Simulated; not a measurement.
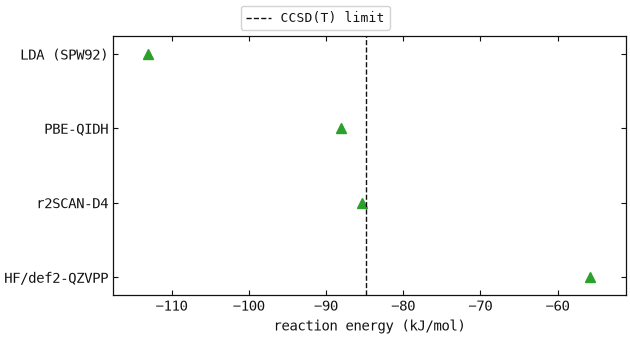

Electronic reaction energy of CH₄ClGe ([CH2][GeH2][Cl]) [doublet] → CH₄ClGe ([CH3][GeH][Cl]) [doublet] (SMILES in brackets) at several levels (functionals in def2-TZVPP unless a basis is named), isolated molecules at PBE0-D4 triple-zeta geometries, minima by their frequencies, no zero-point or thermal terms. The line is frozen-core CCSD(T) at the basis limit (MP2 extrapolated from triple and quadruple zeta, plus CCSD(T) less MP2 in a smaller set). PBE-QIDH holds a correlation term that converges slowly with the basis, so part of the distance to the limit is basis error. No dispersion term is added to PBE-QIDH.

> What do zero-point energy and temperature add?

Zero-point change 12.3 kJ/mol; at 298.15 K and 1 bar the CCSD(T) limit plus thermal terms gives an enthalpy of reaction of −73.4 and a free energy of −71.7 kJ/mol (harmonic PBE0-D4 modes, ideal gas).

> What range do the values span, the line included?

From −113.0 kJ/mol (LDA (SPW92)) to −55.7 kJ/mol (HF/def2-QZVPP).

Known limits of this run: no scalar relativity up to krypton; outer-core shells are correlated without core-valence functions, which makes the correlated values less sure.
